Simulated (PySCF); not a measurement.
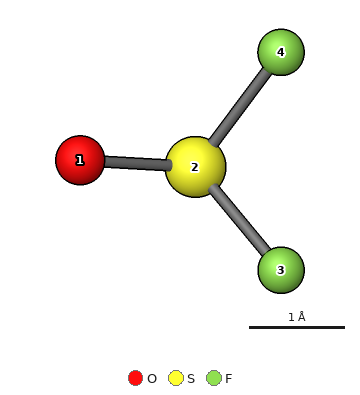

**Figure 1.** The structure (ball-and-stick view, seen on its broad side; atoms are numbered from 1 in the order of the input). Bond lengths as drawn: F–S 1.59 Å and O–S 1.42 Å.

## Run report: SOF$_{2}$, excited-state calculation

- system: SOF$_{2}$
- method: ADC(2)/jun-cc-pV(D+d)Z, RHF (PySCF 2.14.0)

The geometry comes from this level: PBE0-D4/def2-TZVP.

### Input (run.py)
```python
# O=S(F)F
from pyscf import gto, adc

mol = gto.M(
    atom=[
    ('O', (0.932400, 0.066600, -1.017800)),
    ('S', (-0.151300, -0.426200, -0.245700)),
    ('F', (-1.124400, 0.804200, 0.000400)),
    ('F', (0.343300, -0.444600, 1.263100)),
],
    max_memory=1860,
    basis='jun-cc-pv(d+d)z',
    charge=0,
    verbose=4,
)

myscf = mol.RHF()
myscf.kernel()

myadc = adc.ADC(myscf, frozen=8)
myadc.method = 'adc(2)'

myadc.method_type = 'ee'
e, vec, osc, x = myadc.kernel(nroots=5)

roots = e * 27.211386
print('root  energy (eV)  strength')
for i, (w, f) in enumerate(zip(roots, osc), 1):
    print('%3d %10.4f %10.5f' % (i, w, f))
```

Launch command:
```bash
OMP_NUM_THREADS=1 python run.py
```

### What the program printed
```
PySCF version 2.14.0

[INPUT] num. atoms = 4
[INPUT] num. electrons = 42
[INPUT] charge = 0
[INPUT] spin (= nelec alpha-beta = 2S) = 0
[INPUT] symmetry False subgroup None
[INPUT] Mole.unit = angstrom
[INPUT] Symbol           X                Y                Z      unit          X                Y                Z       unit  Magmom
[INPUT]  1 O      0.932400000000   0.066600000000  -1.017800000000 AA    1.761980638544   0.125855759896  -1.923363249582 Bohr   0.0
[INPUT]  2 S     -0.151300000000  -0.426200000000  -0.245700000000 AA   -0.285915562647  -0.805401274290  -0.464305708806 Bohr   0.0
[INPUT]  3 F     -1.124400000000   0.804200000000   0.000400000000 AA   -2.124808054461   1.519717749375   0.000755890450 Bohr   0.0
[INPUT]  4 F      0.343300000000  -0.444600000000   1.263100000000 AA    0.648742978563  -0.840172234982   2.386913067938 Bohr   0.0

nuclear repulsion = 193.929517224793
number of shells = 20
number of NR pGTOs = 140
number of NR cGTOs = 81
basis = jun-cc-pv(d+d)z
ecp = {}

******** <class 'pyscf.scf.hf.RHF'> ********
method = RHF
initial guess = minao
damping factor = 0
level_shift factor = 0
DIIS = <class 'pyscf.scf.diis.CDIIS'>
diis_start_cycle = 1
diis_space = 8
diis_damp = 0
SCF conv_tol = 1e-09
SCF conv_tol_grad = None
SCF max_cycles = 50
direct_scf = True
direct_scf_tol = 1e-13
Set gradient conv threshold to 3.16228e-05
Initial guess from minao.
init E= -672.070176060412
  HOMO = -0.354343134447192  LUMO = 0.0103006172378537  gap/eV = 9.92246
cycle= 1 E= -671.096213652435  delta_E= 0.974  |g|= 0.832  |ddm|= 2.21
  HOMO = -0.50108493805698  LUMO = 0.015569315127185  gap/eV = 14.05888
cycle= 2 E= -671.179702276993  delta_E= -0.0835  |g|= 0.556  |ddm|=    1
  HOMO = -0.519066637248833  LUMO = 0.0559234878694701  gap/eV = 15.64628
cycle= 3 E= -671.236472332368  delta_E= -0.0568  |g|= 0.0823  |ddm|= 0.411
  HOMO = -0.502011140845058  LUMO = 0.0627423103338964  gap/eV = 15.36772
cycle= 4 E= -671.237919324667  delta_E= -0.00145  |g|= 0.0251  |ddm|= 0.0741
  HOMO = -0.504537905024555  LUMO = 0.063038859111276  gap/eV = 15.44455
cycle= 5 E= -671.23814879482  delta_E= -0.000229  |g|= 0.0109  |ddm|= 0.039
  HOMO = -0.504999997139437  LUMO = 0.0628300473988732  gap/eV = 15.45144
cycle= 6 E= -671.238185112191  delta_E= -3.63e-05  |g|= 0.00279  |ddm|= 0.0134
  HOMO = -0.504831568944517  LUMO = 0.0628781434975032  gap/eV = 15.44817
cycle= 7 E= -671.238192386123  delta_E= -7.27e-06  |g|= 0.000626  |ddm|= 0.00951
  HOMO = -0.504835748588314  LUMO = 0.0628973426590633  gap/eV = 15.44880
cycle= 8 E= -671.238192713617  delta_E= -3.27e-07  |g|= 0.000143  |ddm|= 0.00184
  HOMO = -0.504820306974024  LUMO = 0.0629061444023291  gap/eV = 15.44862
cycle= 9 E= -671.238192729347  delta_E= -1.57e-08  |g|= 3.81e-05  |ddm|= 0.000363
  HOMO = -0.504828429558094  LUMO = 0.0629040613657184  gap/eV = 15.44879
cycle= 10 E= -671.238192730726  delta_E= -1.38e-09  |g|= 1.52e-05  |ddm|= 9.62e-05
  HOMO = -0.504831273466316  LUMO = 0.0629044934386327  gap/eV = 15.44888
cycle= 11 E= -671.238192730969  delta_E= -2.44e-10  |g|= 3.27e-06  |ddm|= 4.97e-05
  HOMO = -0.504831433403276  LUMO = 0.0629046167340093  gap/eV = 15.44888
```

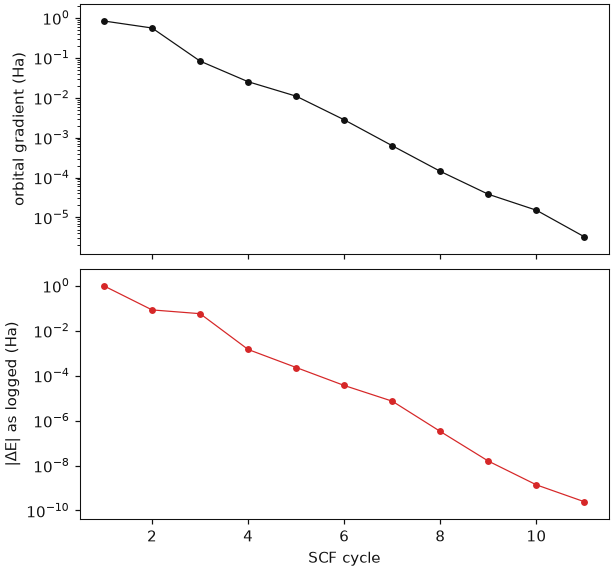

**Figure 2.** Convergence of the self-consistent field: orbital gradient and size of the energy change against the SCF cycle. The residual falls at every step.

```
Extra cycle  E= -671.238192730974  delta_E= -4.89e-12  |g|= 1.67e-06  |ddm|= 5.32e-06
converged SCF energy = -671.238192730974

******** <class 'pyscf.adc.radc.RADC'> ********
******** ADC Orbital Information ********
Number of Frozen Occupied Orbitals: 8
Number of Frozen Virtual Orbitals: 0
Number of Active Occupied Orbitals: 13
Number of Active Virtual Orbitals: 60
*****************************************
Reference correlation energy (doubles): -0.71992305
MP2 correlation energy of reference state (a.u.) = -0.71992305

******** <class 'pyscf.adc.radc_ee.RADCEE'> ********
max_space = 12
max_cycle = 50
conv_tol = 1e-08

*************************************************************
        ADC calculation summary (singlet states only)
*************************************************************
adc(2) root 0  |  Energy (Eh) =   0.2455054831  |  Energy (eV) =   6.68054447  |  Osc. strength = 0.03723337  |  conv = True
adc(2) root 1  |  Energy (Eh) =   0.2888157147  |  Energy (eV) =   7.85907590  |  Osc. strength = 0.01027590  |  conv = True
adc(2) root 2  |  Energy (Eh) =   0.3163366781  |  Energy (eV) =   8.60795946  |  Osc. strength = 0.24140716  |  conv = True
adc(2) root 3  |  Energy (Eh) =   0.3227855199  |  Energy (eV) =   8.78344138  |  Osc. strength = 0.00827522  |  conv = True
adc(2) root 4  |  Energy (Eh) =   0.3332057220  |  Energy (eV) =   9.06698953  |  Osc. strength = 0.01610185  |  conv = True
root  energy (eV)  strength
  1     6.6805    0.03723
  2     7.8591    0.01028
  3     8.6080    0.24141
  4     8.7834    0.00828
  5     9.0670    0.01610
```

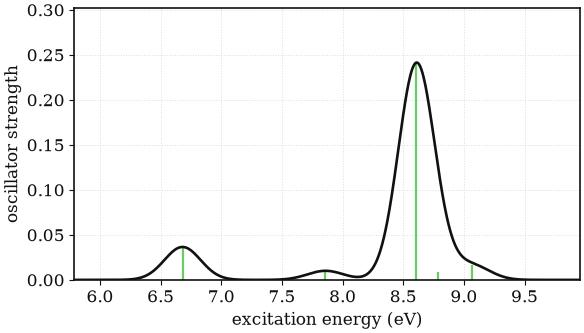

**Figure 3.** Computed excitations as sticks (degenerate states added up, dark ones marked on the axis), with a Gaussian envelope of 0.35 eV full width at half maximum, scaled to the tallest. Of the 5 states the lowest lies at 6.68 eV (f = 0.037); the strongest line is at 8.61 eV, or 144 nm (f = 0.241).

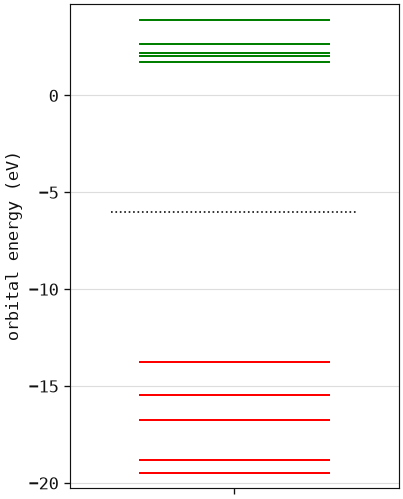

**Figure 4.** Orbital energies near the frontier (SCF reference); the dotted line parts filled from empty levels, and levels within 0.02 eV of each other stand side by side. Highest filled −13.74 eV, lowest empty 1.71 eV, 15.45 eV apart.

### Results in brief

- outcome: converged
- SCF energy: −671.238193 hartree
- correlation energy: −0.719923 hartree
- basis functions: 81
- HOMO of the SCF reference: −13.74 eV
- LUMO of the SCF reference: 1.71 eV
- lowest excitation: 6.68 eV
- hardware: 1 thread of AMD EPYC (Zen 4), 16 GiB of memory available, shared host
- wall time: 26 s
- peak memory: 0.79 GiB
